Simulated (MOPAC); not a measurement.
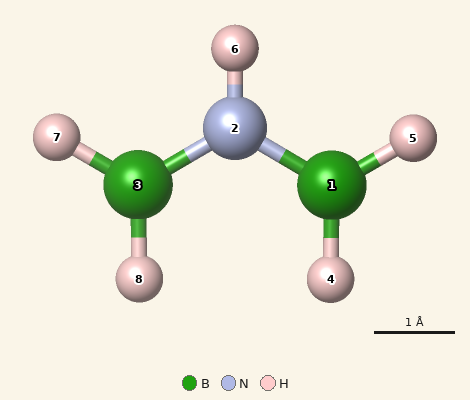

**Figure 1.** The structure (ball-and-stick view, seen on its broad side; atoms are numbered from 1 in the order of the input).

B₂NH₅: frequency calculation (part 1 of 2)

System: B₂NH₅.
Method: PM6-DH+, closed shell, dispersion DH+ (MOPAC 23.2.5).

The geometry was optimised with PM6-DH+.

### Input (job.mop)
```
PM6-DH+ THERMO(298,398,100) FORCE SINGLET THREADS=1 AUX(PRECISION=6)


B -0.812438 1 0.626365 1 -0.668276 1
N 0.296332 1 0.426823 1 0.197845 1
B 0.668635 1 -0.899464 1 0.546683 1
H -1.409687 1 -0.313222 1 -1.086269 1
H -1.129302 1 1.733706 1 -0.964460 1
H 0.810021 1 1.212563 1 0.558522 1
H 1.595741 1 -1.073396 1 1.271023 1
H 0.051201 1 -1.818234 1 0.112097 1
```

Hardware: 1 thread of Arm Neoverse V1, 24 GiB of memory available, shared host.

Launched with:
```bash
mopac job.mop
```

### The program's output
```
MOPAC v23.2.5
PM6-DH+ CALCULATION RESULTS

 *  PM6-DH+    - CORRECT DISPERSION AND HYDROGEN BOND TERMS USING PM6-DH+
 *  SINGLET    - SPIN STATE DEFINED AS A SINGLET
 *  FORCE      - FORCE CALCULATION SPECIFIED
 *  THREADS=1  - MULTI-THREADING NOT USED
 *  AUX        - OUTPUT AUXILIARY INFORMATION
 *  THERMO     - THERMODYNAMIC QUANTITIES TO BE CALCULATED
PM6-DH+ THERMO(298,398,100) FORCE SINGLET THREADS=1 AUX(PRECISION=6)

   ATOM   CHEMICAL          X               Y               Z
  NUMBER   SYMBOL      (ANGSTROMS)     (ANGSTROMS)     (ANGSTROMS)

     1       B         -0.81243800  *   0.62636500  *  -0.66827600  *
     2       N          0.29633200  *   0.42682300  *   0.19784500  *
     3       B          0.66863500  *  -0.89946400  *   0.54668300  *
     4       H         -1.40968700  *  -0.31322200  *  -1.08626900  *
     5       H         -1.12930200  *   1.73370600  *  -0.96446000  *
     6       H          0.81002100  *   1.21256300  *   0.55852200  *
     7       H          1.59574100  *  -1.07339600  *   1.27102300  *
     8       H          0.05120100  *  -1.81823400  *   0.11209700  *

          CARTESIAN COORDINATES

    NO.       ATOM           X           Y           Z

     1         B         -0.8124      0.6264     -0.6683
     2         N          0.2963      0.4268      0.1978
     3         B          0.6686     -0.8995      0.5467
     4         H         -1.4097     -0.3132     -1.0863
     5         H         -1.1293      1.7337     -0.9645
     6         H          0.8100      1.2126      0.5585
     7         H          1.5957     -1.0734      1.2710
     8         H          0.0512     -1.8182      0.1121

 "Third-Generation Hydrogen-Bonding Corrections for Semiempirical QM Methods and Force Fields"

           Empirical Formula: H5 N B2  =     8 atoms

      MOLECULAR POINT GROUP   :   C2v

 SINGLET STATE CALCULATION

      RHF CALCULATION, NO. OF DOUBLY OCCUPIED LEVELS = 8

          HEAT OF FORMATION =     -19.646066 KCALS/MOLE

          CARTESIAN COORDINATE DERIVATIVES

   NUMBER  ATOM         X            Y            Z

     1       B     -0.032457     0.003529     0.004430
     2       N      0.013543    -0.001674    -0.004288
     3       B     -0.041437     0.037854     0.008484
     4       H      0.019206    -0.020335    -0.002783
     5       H     -0.006249     0.016890     0.000821
     6       H      0.015524    -0.018886    -0.002277
     7       H      0.013102     0.001624    -0.001124
     8       H      0.018769    -0.019001    -0.003264

 DIPOLE           X         Y         Z       TOTAL
 POINT-CHG.     0.199    -0.338     0.000     0.393
 HYBRID         0.414    -0.703     0.000     0.815
 SUM            0.613    -1.041     0.000     1.208

          GRADIENT NORM =   0.08444

          MOLECULAR WEIGHT =   40.67

          ROTATIONAL CONSTANTS IN CM(-1)

          A =    1.52297491   B =    0.36975894   C =    0.29752392

           PRINCIPAL MOMENTS OF INERTIA IN UNITS OF 10**(-40)*GRAM-CM**2

          A =       18.3803   B =       75.7054   C =       94.0857

          ORIENTATION OF MOLECULE IN FORCE CALCULATION

    NO.       ATOM         X         Y         Z

     1          B      -1.1880   -0.3957   -0.0000
     2          N       0.2330   -0.3957   -0.0000
     3          B       0.9223    0.8469   -0.0000
     4          H      -1.7769    0.6375   -0.0002
     5          H      -1.7713   -1.4321    0.0002
     6          H       0.7433   -1.2623    0.0001
     7          H       2.1116    0.8539    0.0002
     8          H       0.3047    1.8632   -0.0002

    FIRST DERIVATIVES WILL BE USED IN THE CALCULATION OF SECOND DERIVATIVES

          ESTIMATED TIME TO COMPLETE CALCULATION =        0.00 SECONDS

    FOR POINT-GROUP C2v  THERE ARE   4 UNIQUE SYMMETRY FUNCTIONS.

 STEP:   1 TIME =     0.00 SECS, INTEGRAL =      0.00 TIME LEFT: 172800.00
 STEP:   2 TIME =     0.00 SECS, INTEGRAL =      0.00 TIME LEFT: 172800.00
 STEP:   3 TIME =     0.01 SECS, INTEGRAL =      0.01 TIME LEFT: 172799.99
 STEP:   4 TIME =     0.00 SECS, INTEGRAL =      0.01 TIME LEFT: 172799.99
 STEP:   5 TIME =     0.00 SECS, INTEGRAL =      0.01 TIME LEFT: 172799.99
 STEP:   6 TIME =     0.01 SECS, INTEGRAL =      0.02 TIME LEFT: 172799.98
 STEP:   7                       INTEGRAL =      0.02 TIME LEFT: 172799.98
 STEP:   8                       INTEGRAL =      0.02 TIME LEFT: 172799.98
 STEP:   9                       INTEGRAL =      0.02 TIME LEFT: 172799.98
 STEP:  10 TIME =     0.00 SECS, INTEGRAL =      0.02 TIME LEFT: 172799.98
 STEP:  11 TIME =     0.00 SECS, INTEGRAL =      0.02 TIME LEFT: 172799.98
 STEP:  12 TIME =     0.00 SECS, INTEGRAL =      0.02 TIME LEFT: 172799.98
 STEP:  13 TIME =     0.01 SECS, INTEGRAL =      0.02 TIME LEFT: 172799.98
 STEP:  14 TIME =     0.00 SECS, INTEGRAL =      0.02 TIME LEFT: 172799.98
 STEP:  15 TIME =     0.00 SECS, INTEGRAL =      0.02 TIME LEFT: 172799.98
 STEP:  16 TIME =     0.00 SECS, INTEGRAL =      0.02 TIME LEFT: 172799.98
 STEP:  17 TIME =     0.01 SECS, INTEGRAL =      0.03 TIME LEFT: 172799.97
 STEP:  18 TIME =     0.00 SECS, INTEGRAL =      0.03 TIME LEFT: 172799.97
 STEP:  19                       INTEGRAL =      0.03 TIME LEFT: 172799.97
 STEP:  20                       INTEGRAL =      0.03 TIME LEFT: 172799.97
 STEP:  21                       INTEGRAL =      0.03 TIME LEFT: 172799.97
 STEP:  22                       INTEGRAL =      0.03 TIME LEFT: 172799.97
 STEP:  23                       INTEGRAL =      0.03 TIME LEFT: 172799.97
 STEP:  24                       INTEGRAL =      0.03 TIME LEFT: 172799.97

(To convert to Hartree/Bohr^2, multiply by (10^(-21) x N x a0^2)/(4.184 x 627.51) =  0.0642)

           FORCE MATRIX IN MILLIDYNES/ANGSTROM

                  B  1       N  2       B  3       H  4       H  5       H  6
 ------------------------------------------------------------------------------
     B    1  11.613558
     N    2   5.174645  12.823609
     B    3   0.817451   5.174962  11.613558
     H    4   4.307729   0.513847   0.056337   4.625586
     H    5   4.303818   0.528558   0.094298   0.281894   4.618518
     H    6   0.512789   3.990133   0.512920   0.108737   0.036444   4.496814
     H    7   0.094439   0.528877   4.303516   0.004223   0.034634   0.036517
     H    8   0.056357   0.513716   4.307380   0.010219   0.004218   0.108783

                  H  7       H  8
 ------------------------------
     H    7   4.618518
     H    8   0.281894   4.625586

          HEAT OF FORMATION =     -19.646066 KCALS/MOLE

          ZERO POINT ENERGY      37.591 KCAL/MOL

           NORMAL COORDINATE ANALYSIS (Total motion = 1 Angstrom)

   Root No.       1         2         3         4         5         6         7         8

                 1 B1      1 A1      1 A2      1 B2      2 B1      2 A1      3 B1      2 A2

                 302.4     328.3     433.8     848.4     852.1     937.0     994.7    1002.6

           1   -0.0000   -0.0388   -0.0000    0.0103   -0.0000   -0.0476    0.0000    0.0000
           2    0.0000   -0.0597    0.0000   -0.0401    0.0000   -0.0551   -0.0000   -0.0000
           3    0.0291    0.0000    0.0110    0.0000    0.0128    0.0000   -0.0545   -0.0592
           4    0.0000   -0.0363    0.0000   -0.0028    0.0000   -0.0052   -0.0000    0.0000
           5   -0.0000    0.0617    0.0000   -0.0017   -0.0000    0.0089    0.0000    0.0000
           6   -0.0703   -0.0000   -0.0000   -0.0000   -0.0588   -0.0000    0.0216    0.0000
           7   -0.0000    0.0710    0.0000   -0.0301   -0.0000    0.0713    0.0000   -0.0000
           8    0.0000    0.0050   -0.0000    0.0284    0.0000    0.0149   -0.0000    0.0000
           9    0.0291    0.0000   -0.0110   -0.0000    0.0128    0.0000   -0.0545    0.0592
          10    0.0000   -0.1552   -0.0000    0.1918   -0.0000    0.1366   -0.0000   -0.0000
          11   -0.0000   -0.1297    0.0000    0.0715    0.0000    0.0575    0.0000    0.0000
          12   -0.1298   -0.0000    0.2765    0.0000    0.0958    0.0000    0.2210    0.2059
          13   -0.0000    0.0863    0.0000   -0.1774    0.0000   -0.2593   -0.0000   -0.0000
          14    0.0000   -0.1322   -0.0000    0.0731   -0.0000    0.0718    0.0000    0.0000
          15    0.2928    0.0000   -0.2125   -0.0000   -0.0933   -0.0000    0.1898    0.2349
          16   -0.0000   -0.0333    0.0000    0.1042   -0.0000   -0.0049   -0.0000   -0.0000
          17    0.0000    0.0566    0.0000    0.0613    0.0000    0.0083    0.0000    0.0000
          18    0.0264    0.0000   -0.0000   -0.0000    0.5375   -0.0000    0.0478    0.0000
          19   -0.0000    0.0738   -0.0000   -0.0221    0.0000    0.0630   -0.0000    0.0000
          20    0.0000   -0.1396    0.0000   -0.1906   -0.0000    0.2616    0.0000   -0.0000
          21    0.2929    0.0000    0.2125    0.0000   -0.0933   -0.0000    0.1898   -0.2349
          22    0.0000    0.1887    0.0000    0.1555   -0.0000   -0.1165   -0.0000    0.0000
          23   -0.0000    0.0728   -0.0000    0.1330    0.0000   -0.0915    0.0000   -0.0000
          24   -0.1298   -0.0000   -0.2765   -0.0000    0.0958    0.0000    0.2210   -0.2059

   Root No.       9        10        11        12        13        14        15        16

                 3 A1      2 B2      3 B2      4 A1      4 B2      5 A1      6 A1      5 B2

                1150.4    1163.7    1235.1    1275.9    1398.8    2801.6    2847.8    2847.8

           1    0.0108   -0.0232   -0.0748    0.1142   -0.0695   -0.0014    0.0224   -0.0224
           2   -0.0126    0.0025    0.0205   -0.0205   -0.0250    0.0038    0.0004   -0.0005
           3   -0.0000   -0.0000   -0.0000    0.0000    0.0000   -0.0000   -0.0000   -0.0000
           4   -0.0233   -0.0175    0.0535   -0.0478    0.1188    0.0283    0.0004   -0.0001
           5    0.0396   -0.0103    0.0315    0.0811    0.0700   -0.0480   -0.0007   -0.0000
           6   -0.0000    0.0000    0.0000   -0.0000   -0.0000    0.0000    0.0000   -0.0000
           7    0.0058   -0.0091   -0.0184   -0.0375   -0.0556   -0.0026   -0.0113   -0.0113
           8   -0.0156   -0.0215   -0.0754   -0.1098   -0.0486    0.0031   -0.0194   -0.0194
           9   -0.0000    0.0000    0.0000    0.0000   -0.0000   -0.0000   -0.0000    0.0000
          10    0.2354    0.1782   -0.1000   -0.0139    0.0686    0.0242   -0.1180    0.1207
          11    0.1231    0.1219    0.0084   -0.0959    0.0572   -0.0427    0.1977   -0.2031
          12   -0.0000   -0.0000   -0.0000    0.0000    0.0000    0.0000   -0.0000    0.0000
          13    0.1474    0.1903   -0.0324   -0.1420   -0.0554   -0.0073   -0.1202    0.1214
          14   -0.0900   -0.1222    0.0006    0.1338   -0.0332   -0.0149   -0.2051    0.2079
          15    0.0000    0.0000    0.0000   -0.0000    0.0000    0.0000    0.0000   -0.0000
          16   -0.0224    0.0421    0.4457   -0.0456   -0.3504   -0.4084   -0.0093   -0.0008
          17    0.0380    0.0248    0.2624    0.0775   -0.2063    0.6936    0.0158   -0.0005
          18    0.0000    0.0000   -0.0000   -0.0000    0.0000   -0.0001    0.0000   -0.0000
          19    0.0072   -0.0145   -0.0152   -0.0481   -0.0559    0.0166    0.2376    0.2407
          20   -0.1725    0.2257   -0.0286    0.1890   -0.0323   -0.0009    0.0056    0.0053
          21    0.0000   -0.0000   -0.0000   -0.0000   -0.0000    0.0000    0.0000    0.0000
          22   -0.2218    0.1931   -0.0412    0.0906    0.0833    0.0256   -0.1156   -0.1191
          23   -0.1461    0.0967   -0.0915   -0.0344    0.0323   -0.0419    0.1992    0.2041
          24   -0.0000   -0.0000    0.0000    0.0000   -0.0000    0.0000   -0.0000   -0.0000

   Root No.      17        18

                 6 B2      7 A1

                2936.1    2938.5

           1    0.0006   -0.0002
           2   -0.0361    0.0351
           3    0.0000   -0.0000
           4   -0.0005   -0.0017
           5   -0.0003    0.0029
           6    0.0000   -0.0000
           7   -0.0313   -0.0306
           8    0.0180    0.0173
           9   -0.0000   -0.0000
          10   -0.1204    0.1178
          11    0.1992   -0.1921
          12   -0.0000    0.0000
          13    0.1170   -0.1121
          14    0.1959   -0.1886
          15   -0.0000    0.0000
          16   -0.0047    0.0187
          17   -0.0028   -0.0317
          18    0.0000    0.0000
          19    0.2280    0.2193
          20    0.0072    0.0066
          21    0.0000    0.0000
          22    0.1158    0.1109
          23   -0.2019   -0.1962
          24    0.0000    0.0000

           MASS-WEIGHTED COORDINATE ANALYSIS (NORMAL COORDINATES)

   Root No.       1         2         3         4         5         6         7         8

                 1 B1      1 A1      1 A2      1 B2      2 B1      2 A1      3 B1      2 A2

                 302.4     328.3     433.8     848.4     852.1     937.0     994.7    1002.6

           1   -0.0000   -0.2263   -0.0000    0.0736   -0.0000   -0.2827    0.0000    0.0000
           2    0.0000   -0.3475    0.0000   -0.2874    0.0000   -0.3272   -0.0000   -0.0000
           3    0.1760    0.0000    0.0729    0.0000    0.0683    0.0000   -0.3627   -0.3730
           4    0.0000   -0.2411    0.0000   -0.0232    0.0000   -0.0354   -0.0000    0.0000
           5   -0.0000    0.4094    0.0000   -0.0137   -0.0000    0.0601    0.0000    0.0000
           6   -0.4841   -0.0000   -0.0000   -0.0000   -0.3572   -0.0000    0.1635    0.0000
           7   -0.0000    0.4137    0.0000   -0.2156   -0.0000    0.4233    0.0000   -0.0000
           8    0.0000    0.0293   -0.0000    0.2038    0.0000    0.0884   -0.0000    0.0000
           9    0.1761    0.0000   -0.0729   -0.0000    0.0683    0.0000   -0.3627    0.3730
          10    0.0000   -0.2761   -0.0000    0.4196   -0.0000    0.2477   -0.0000   -0.0000
          11   -0.0000   -0.2308    0.0000    0.1563    0.0000    0.1043    0.0000    0.0000
          12   -0.2399   -0.0000    0.5576    0.0000    0.1561    0.0000    0.4490    0.3960
          13   -0.0000    0.1535    0.0000   -0.3880    0.0000   -0.4703   -0.0000   -0.0000
          14    0.0000   -0.2352   -0.0000    0.1599   -0.0000    0.1303    0.0000    0.0000
          15    0.5414    0.0000   -0.4286   -0.0000   -0.1522   -0.0000    0.3857    0.4517
          16   -0.0000   -0.0593    0.0000    0.2279   -0.0000   -0.0088   -0.0000   -0.0000
          17    0.0000    0.1007    0.0000    0.1342    0.0001    0.0150    0.0000    0.0000
          18    0.0487    0.0000   -0.0000   -0.0000    0.8764   -0.0000    0.0971    0.0000
          19   -0.0000    0.1312   -0.0000   -0.0484    0.0000    0.1143   -0.0000    0.0000
          20    0.0000   -0.2483    0.0000   -0.4169   -0.0000    0.4745    0.0000   -0.0000
          21    0.5414    0.0000    0.4286    0.0000   -0.1522   -0.0000    0.3857   -0.4517
          22    0.0000    0.3357    0.0000    0.3403   -0.0000   -0.2114   -0.0000    0.0000
          23   -0.0000    0.1295   -0.0000    0.2911    0.0000   -0.1660    0.0000   -0.0000
          24   -0.2399   -0.0000   -0.5576   -0.0000    0.1561    0.0000    0.4490   -0.3960

   Root No.       9        10        11        12        13        14        15        16

                 3 A1      2 B2      3 B2      4 A1      4 B2      5 A1      6 A1      5 B2

                1150.4    1163.7    1235.1    1275.9    1398.8    2801.6    2847.8    2847.8
```

Timing: the MOPAC run behind this (8 atoms in its input) took 0.06 s of wall time on one thread of Arm Neoverse V1. The machine was shared with other jobs.
